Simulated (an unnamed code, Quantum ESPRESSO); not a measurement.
**Computing U for Co in SrCoO3 in the perovskite structure**

Wanted: U for Co in SrCoO3 in the perovskite structure without fitting to experiment, with its cost and its spread between recipes.

Main program and level: Quantum ESPRESSO 7.5; functionals named at each step; plane waves, U on orthogonalised atomic orbitals unless named otherwise, collinear spin, no spin–orbit coupling.

## 1. Starting point

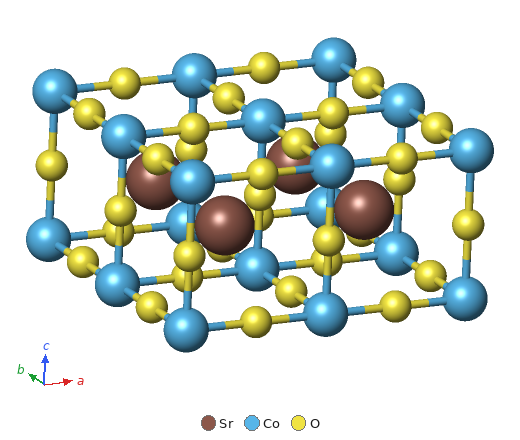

The starting structure, seen slightly off an axis (strontium brown, cobalt blue, oxygen yellow). 2×2×1 cells are drawn. Some periodic images of atoms are drawn too.

This cell was built for the study (perovskite prototype, lattice typed by the model), not taken from an experiment.

The parent cell was relaxed beforehand in the unnamed code under PBEsol, from parallel moments.

## 2. The magnetic state

The response depends on the magnetic state, so a state is chosen first, with a typed U.

One start converged, under PBEsol with U = 3.15 eV on Co d, ortho-atomic projectors, Quantum ESPRESSO with GBRV potentials.

pw.in reads:

```
&control
  calculation = 'scf'
  prefix = 'pw'
  outdir = './tmp/'
  pseudo_dir = './pseudo/'
  verbosity = 'low'
/
&system
  ibrav = 0
  nat = 5
  ntyp = 3
  ecutwfc = 45
  ecutrho = 360
  nbnd = 33
  occupations = 'smearing'
  smearing = 'fd'
  degauss = 0.00367493
  nspin = 2
  starting_magnetization(1) = 0.1765
/
&electrons
  conv_thr = 1.2e-08
  electron_maxstep = 120
  mixing_beta = 0.3
  mixing_mode = 'plain'
/
ATOMIC_SPECIES
  Co 58.9332 Co.upf
  Sr 87.6200 Sr.upf
  O 15.9990 O.upf
CELL_PARAMETERS angstrom
  3.76912005 0.00000000 0.00000000
  0.00000000 3.76912005 0.00000000
  0.00000000 0.00000000 3.76912005
ATOMIC_POSITIONS crystal
  Co 0.00000000 0.00000000 0.00000000
  Sr 0.50000000 0.50000000 0.50000000
  O 0.50000000 0.00000000 0.00000000
  O 0.00000000 0.50000000 0.00000000
  O 0.00000000 0.00000000 0.50000000
K_POINTS automatic
  5 5 5 0 0 0
HUBBARD {ortho-atomic}
U Co-3d 3.15
```

The run is started by

```bash
$ OMP_NUM_THREADS=1 mpirun -n 4 pw.x -nk 4 -in pw.in > pw.out
```

What it wrote:

```text
Program PWSCF v.7.5 starts
[...]
unit-cell volume          =     361.3404 (a.u.)^3
     number of atoms/cell      =            5
[...]
number of electrons       =        45.00
     number of Kohn-Sham states=           33
     kinetic-energy cutoff     =      45.0000  Ry
     charge density cutoff     =     360.0000  Ry
     scf convergence threshold =      1.2E-08
[...]
Exchange-correlation= SLA  PW   PSX  PSC
[...]
Hubbard projectors: ortho-atomic
     Hubbard parameters of DFT+U (Dudarev formulation) in eV:
[...]
atomic species   magnetization
[...]
48 Sym. Ops., with inversion, found
[...]
number of k points=    10  Fermi-Dirac smearing, width (Ry)=  0.0037
[...]
Number of occupied Hubbard levels =    7.0000
     Atomic wfc used for Hubbard projectors are orthogonalized
[...]
iteration #  1     ecut=    45.00 Ry     beta= 0.30
[...]
Number of occupied Hubbard levels =    5.3365
[...]
total energy              =    -463.90152466 Ry
     estimated scf accuracy    <       4.82193265 Ry
     total magnetization       =     4.19 Bohr mag/cell
     absolute magnetization    =     4.19 Bohr mag/cell
     iteration #  2     ecut=    45.00 Ry     beta= 0.30
[...]
total energy              =    -464.06327147 Ry
     estimated scf accuracy    <       6.94694585 Ry
[...]
------ SPIN UP ------------
          k = 0.0000 0.0000 0.0000 (  1839 PWs)   bands (ev):
   -86.4726 -49.7986 -49.7986 -49.7986 -21.2649  -7.5823  -5.9698  -5.9698
    -3.3328  -3.3328  -3.3328   6.0117   6.0117   6.0117   6.5496   6.5496
     6.5496   7.7855   7.7855   9.3263   9.3263   9.3263  10.1863  10.1863
[...]
28.5303
          k = 0.0000 0.0000 0.2000 (  1831 PWs)   bands (ev):
[...]
27.9457
          k = 0.0000 0.0000 0.4000 (  1836 PWs)   bands (ev):
[...]
25.1052
[...]
------ SPIN DOWN ----------
[...]
k = 0.2000 0.4000 0.4000 (  1819 PWs)   bands (ev):
[...]
25.5115
          k = 0.4000 0.4000 0.4000 (  1844 PWs)   bands (ev):
[...]
6.7524  10.6843  10.6843  10.8738  11.5966  11.6514  11.6514  15.4039
    15.4039  18.7621  18.8701  18.8701  21.1063  21.1063  22.7008  25.7185
    26.5289
     the Fermi energy is    11.2135 ev
!    total energy              =    -465.06216215 Ry
     estimated scf accuracy    <          1.1E-09 Ry
     smearing contrib. (-TS)   =      -0.00145218 Ry
     internal energy E=F+TS    =    -465.06070997 Ry
     The total energy is F=E-TS. E is the sum of the following terms:
     one-electron contribution =    -255.03883070 Ry
     hartree contribution      =     153.60337383 Ry
     xc contribution           =     -72.18142544 Ry
     ewald contribution        =    -291.61215021 Ry
     Hubbard energy            =       0.16832255 Ry
     total magnetization       =     2.76 Bohr mag/cell
     absolute magnetization    =     2.91 Bohr mag/cell
     convergence has been achieved in  20 iterations
=------------------------------------------------------------------------------=
   JOB DONE.
=------------------------------------------------------------------------------=
```

Run time: 12 s. Hardware: 4 MPI ranks of Arm Neoverse V2, shared host; peak memory 0.44 GiB; 48 s of CPU time.

Spin moment in the sphere by atom:

```
atom  spin moment in the sphere (μB)
 Sr1                            0.01
 Co2                            2.13
  O3                            0.14
  O4                            0.14
  O5                            0.14
```

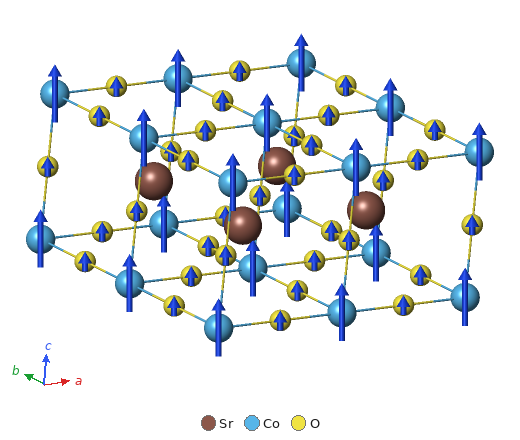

Spin moment in the sphere as arrows, the longest 2.13 μB. Up and down stand for the sign. Arrows give size and sign along the axis of quantisation, drawn up and down the page. Each arrow also spans its atom, so small moments look longer than they are. 2×2×1 cells are drawn. Some periodic images of atoms are drawn too.

## 3. Reference state for the response (PBEsol, q = 0 alone, QE, GBRV)

The response needs a tightly converged ground state with the Hubbard machinery on and a vanishing or chosen U.

The potential files are GBRV's for PBEsol; pw.x takes the functional from them. The tables below number the atoms in the order of the source structure, while pw.in lists the atoms with a U first.

Edit pw.in of step 2 so:

```diff
@@ -14,2 +14,3 @@
   nbnd = 33
+  force_symmorphic = .true.
   occupations = 'smearing'
@@ -18,6 +19,6 @@
   nspin = 2
-  starting_magnetization(1) = 0.1765
+  starting_magnetization(1) = 0.1353
 /
 &electrons
-  conv_thr = 1.2e-08
+  conv_thr = 1.2e-11
   electron_maxstep = 120
@@ -43,2 +44,2 @@
 HUBBARD {ortho-atomic}
-U Co-3d 3.15
+U Co-3d 1e-08
```

What it wrote:

```text
[banner, memory and clock lines left out]
Program PWSCF v.7.5 starts
[...]
unit-cell volume          =     361.3404 (a.u.)^3
     number of atoms/cell      =            5
[...]
number of electrons       =        45.00
     number of Kohn-Sham states=           33
     kinetic-energy cutoff     =      45.0000  Ry
     charge density cutoff     =     360.0000  Ry
     scf convergence threshold =      1.2E-11
[...]
Exchange-correlation= SLA  PW   PSX  PSC
[...]
Hubbard projectors: ortho-atomic
     Hubbard parameters of DFT+U (Dudarev formulation) in eV:
[...]
atomic species   magnetization
[...]
48 Sym. Ops., with inversion, found
[...]
number of k points=    10  Fermi-Dirac smearing, width (Ry)=  0.0037
[...]
Number of occupied Hubbard levels =    7.0000
     Atomic wfc used for Hubbard projectors are orthogonalized
[...]
iteration #  1     ecut=    45.00 Ry     beta= 0.30
[...]
Number of occupied Hubbard levels =    5.3723
[...]
total energy              =    -463.84761328 Ry
     estimated scf accuracy    <       5.13244535 Ry
     total magnetization       =     2.75 Bohr mag/cell
     absolute magnetization    =     2.77 Bohr mag/cell
     iteration #  2     ecut=    45.00 Ry     beta= 0.30
[...]
total energy              =    -464.22352783 Ry
     estimated scf accuracy    <       8.28747606 Ry
[...]
0.000  0.000  0.000  0.430 -0.000
       0.000  0.000  0.000 -0.000  0.641
     Number of occupied Hubbard levels =    7.1473
 ------ SPIN UP ------------
          k = 0.0000 0.0000 0.0000 (  1839 PWs)   bands (ev):
   -86.0146 -49.3578 -49.3578 -49.3578 -21.2493  -7.6118  -5.9062  -5.9062
    -3.3181  -3.3181  -3.3181   6.5095   6.5095   6.5095   7.8772   7.8772
     7.8772   9.1469   9.1469   9.3177   9.3177   9.3177  10.1447  10.1447
[...]
28.5194
          k = 0.0000 0.0000 0.2000 (  1831 PWs)   bands (ev):
[...]
27.9459
          k = 0.0000 0.0000 0.4000 (  1836 PWs)   bands (ev):
[...]
25.1186
[...]
------ SPIN DOWN ----------
[...]
k = 0.2000 0.4000 0.4000 (  1819 PWs)   bands (ev):
[...]
25.4858
          k = 0.4000 0.4000 0.4000 (  1844 PWs)   bands (ev):
[...]
6.7727  10.6119  10.6119  10.8006  11.6274  11.6783  11.6783  14.7819
    14.7819  18.7575  18.8608  18.8608  21.1100  21.1100  22.6957  25.6887
    26.5039
     the Fermi energy is    11.3415 ev
!    total energy              =    -465.24160914 Ry
     estimated scf accuracy    <          8.3E-12 Ry
     smearing contrib. (-TS)   =      -0.00242410 Ry
     internal energy E=F+TS    =    -465.23918503 Ry
     The total energy is F=E-TS. E is the sum of the following terms:
     one-electron contribution =    -255.11853033 Ry
     hartree contribution      =     153.60889351 Ry
     xc contribution           =     -72.11739800 Ry
     ewald contribution        =    -291.61215021 Ry
     Hubbard energy            =       0.00000000 Ry
     total magnetization       =     2.09 Bohr mag/cell
     absolute magnetization    =     2.19 Bohr mag/cell
     convergence has been achieved in  16 iterations
```

Elapsed: 9.9 s, on 4 MPI ranks; peak memory 0.44 GiB; 39 s of CPU time.

This step gave:

```yaml
magnetization: 2.09 μB
final_state: ferromagnetic
largest_moment: 1.554 μB
```

The largest moment is 1.55 μB here against 2.13 μB in the state chosen above, so the response is measured on a state that differs from it.

## 4. PBEsol, q = 0 alone, QE, GBRV

The cheapest recipe shifts the site in the one cell. hp.x does this by perturbation theory on a saved ground state with a vanishing U.

hp.in reads:

```
&inputhp
  prefix = 'pw'
  outdir = './tmp/'
  nq1 = 1, nq2 = 1, nq3 = 1
  conv_thr_chi = 1.0e-06
  iverbosity = 2
/
```

The run is started by

```bash
$ OMP_NUM_THREADS=1 mpirun -n 4 hp.x -nk 4 -in hp.in > hp.out
```

What it wrote:

```text
[banner, memory and clock lines left out]
Program HP v.7.5 starts
[...]
Calculation of Hubbard parameters using the HP code based on DFPT
[...]
Exchange-correlation= PBESOL
[...]
unit-cell volume          =      361.3404 (a.u.)^3
     number of atoms/cell      =             5
[...]
Input Hubbard parameters (in eV):
[...]
The grid of q-points ( 1, 1, 1)  (  1 q-points ) :
[...]
Calculation for q #   1 = (   0.0000000   0.0000000   0.0000000 )
[...]
G cutoff =  462.6158  (  41851 G-vectors)     FFT grid: ( 45, 45, 45)
     G cutoff =  231.3079  (  14771 G-vectors)  smooth grid: ( 32, 32, 32)
[...]
Atomic wfc used for the projector on the Hubbard manifold are orthogonalized
[...]
atom #  1   q point #   1   iter #   1
[...]
chi:   1  -0.4590842590
[...]
atom #  1   q point #   1   iter #   2
[...]
chi:   1   0.5597879931   residue:    1.0188722521
[...]
atom #  1   q point #   1   iter #   3
[...]
chi:   1  -0.1319139203   residue:    0.6917019134
[...]
atom #  1   q point #   1   iter #   4
[...]
chi:   1  -0.1186168754   residue:    0.0132970449
[...]
atom #  1   q point #   1   iter #   5
[...]
chi:   1  -0.1110802386   residue:    0.0075366368
[...]
atom #  1   q point #   1   iter #   6
[...]
chi:   1  -0.1104286168   residue:    0.0006516218
[...]
chi:   1  -0.1107628496   residue:    0.0003342328
[...]
atom #  1   q point #   1   iter #  12
[...]
chi:   1  -0.1111191957   residue:    0.0000032422
[...]
atom #  1   q point #   1   iter #  13
[...]
chi:   1  -0.1111152794   residue:    0.0000039163
[...]
atom #  1   q point #   1   iter #  14
[...]
chi:   1  -0.1111159078   residue:    0.0000006284
[...]
CONVERGENCE HAS BEEN REACHED
[...]
q #   1 =  0.000000000   0.000000000   0.000000000
     Post-processing calculation of Hubbard parameters ...
[...]
```

Wall time 33 s (4 MPI ranks); peak memory 0.5 GiB; 2.2 min of CPU time.

Site by site:

```
               site  electrons  χ₀ (1/eV)  χ (1/eV)  U (eV)
Co (site 1 of hp.x)      7.147    -0.4591   -0.1111    6.82
```

For Co the on-site elements alone give 1/χ₀ − 1/χ = 6.82 eV, and the program reports 6.82 eV from the full matrices.

Hubbard_parameters.dat:

```text
=-------------------------------------------------------------------------------=

                                 Hubbard U parameters:

       site n.  type  label  spin  new_type  new_label  manifold  Hubbard U (eV)
         1        1   Co       1      1         Co         3d       6.8214

  =-------------------------------------------------------------------------------=

          chi0 matrix :
   -0.459084

          chi matrix :
   -0.111116

        chi0^{-1} matrix :
   -2.178249

        chi^{-1} matrix :
   -8.999611

         Hubbard matrix :
    6.821362
```

U on Co is 6.82 eV. All images of the site are shifted together here, so the value is not converged.

The response is measured on a state that is ferromagnetic, 1.6 μB.

## 5. SCF at the computed U (PBEsol+U (6.82 eV, computed), QE, GBRV)

A last run at the computed value shows what it does to the state.

Edit pw.in of step 3 so:

```diff
@@ -14,3 +14,2 @@
   nbnd = 33
-  force_symmorphic = .true.
   occupations = 'smearing'
@@ -22,3 +21,3 @@
 &electrons
-  conv_thr = 1.2e-11
+  conv_thr = 1.2e-08
   electron_maxstep = 120
@@ -44,2 +43,2 @@
 HUBBARD {ortho-atomic}
-U Co-3d 1e-08
+U Co-3d 6.82
```

The run is started by

```bash
$ OMP_NUM_THREADS=1 mpirun -n 4 pw.x -nk 4 -in pw.in > pw.out
```

What it wrote:

```text
[banner, memory and clock lines left out]
Program PWSCF v.7.5 starts
[...]
unit-cell volume          =     361.3404 (a.u.)^3
     number of atoms/cell      =            5
[...]
number of electrons       =        45.00
     number of Kohn-Sham states=           33
     kinetic-energy cutoff     =      45.0000  Ry
     charge density cutoff     =     360.0000  Ry
[...]
The total energy is F=E-TS. E is the sum of the following terms:
     one-electron contribution =    -254.92517720 Ry
     hartree contribution      =     153.58364752 Ry
     xc contribution           =     -72.24504270 Ry
     ewald contribution        =    -291.61215021 Ry
     Hubbard energy            =       0.32490410 Ry
     total magnetization       =     3.35 Bohr mag/cell
     absolute magnetization    =     3.50 Bohr mag/cell
     convergence has been achieved in  59 iterations
[key lines of the parts left out:]
!    total energy              =    -464.87600528 Ry
the Fermi energy is    11.0072 ev
```

Elapsed: 33 s, on 4 MPI ranks; peak memory 0.44 GiB; 2.2 min of CPU time.

Read from the output:

- magnetization: 3.35 μB
- final state: ferromagnetic
- largest moment: 2.555 μB

## 6. Reference state for the response (PBEsol, q-mesh 2×2×2, QE, GBRV)

The response needs a tightly converged ground state with the Hubbard machinery on and a vanishing or chosen U.

Edit pw.in of step 5 so:

```diff
@@ -14,2 +14,3 @@
   nbnd = 33
+  force_symmorphic = .true.
   occupations = 'smearing'
@@ -21,3 +22,3 @@
 &electrons
-  conv_thr = 1.2e-08
+  conv_thr = 1.2e-11
   electron_maxstep = 120
@@ -41,4 +42,4 @@
 K_POINTS automatic
-  5 5 5 0 0 0
+  6 6 6 0 0 0
 HUBBARD {ortho-atomic}
-U Co-3d 6.82
+U Co-3d 1e-08
```

What it wrote:

```text
[banner, memory and clock lines left out]
Program PWSCF v.7.5 starts
[...]
unit-cell volume          =     361.3404 (a.u.)^3
     number of atoms/cell      =            5
[...]
number of electrons       =        45.00
     number of Kohn-Sham states=           33
     kinetic-energy cutoff     =      45.0000  Ry
     charge density cutoff     =     360.0000  Ry
[...]
The total energy is F=E-TS. E is the sum of the following terms:
     one-electron contribution =    -255.05682678 Ry
     hartree contribution      =     153.57180484 Ry
     xc contribution           =     -72.13736894 Ry
     ewald contribution        =    -291.61215021 Ry
     Hubbard energy            =       0.00000000 Ry
     total magnetization       =     2.48 Bohr mag/cell
     absolute magnetization    =     2.52 Bohr mag/cell
     convergence has been achieved in  18 iterations
[key lines of the parts left out:]
!    total energy              =    -465.23750541 Ry
the Fermi energy is    11.3106 ev
```

Elapsed: 16 s, on 4 MPI ranks; peak memory 0.46 GiB; 64 s of CPU time.

Read from the output:

| Quantity | Value |
| --- | --- |
| magnetization | 2.48 μB |
| final state | ferromagnetic |
| largest moment | 1.765 μB |

[end of part 1 of 4]

[Logs and program files are shortened in this print: banners, set-up blocks, solver, clock and traceback lines can be left out without a mark of their own.]

[Logs are printed without paths, hosts, clocks, repeated set-up lines and the standing remarks that a program may print on its own settings, such as how far it seeks lower states.]

[Hosts, paths, dates, database ids (printed as entryN), source tags and the programs' standing remarks are cut or masked in the printed files.]

[Where a cell is said to come from a database of computed structures, the database is the Materials Project.]
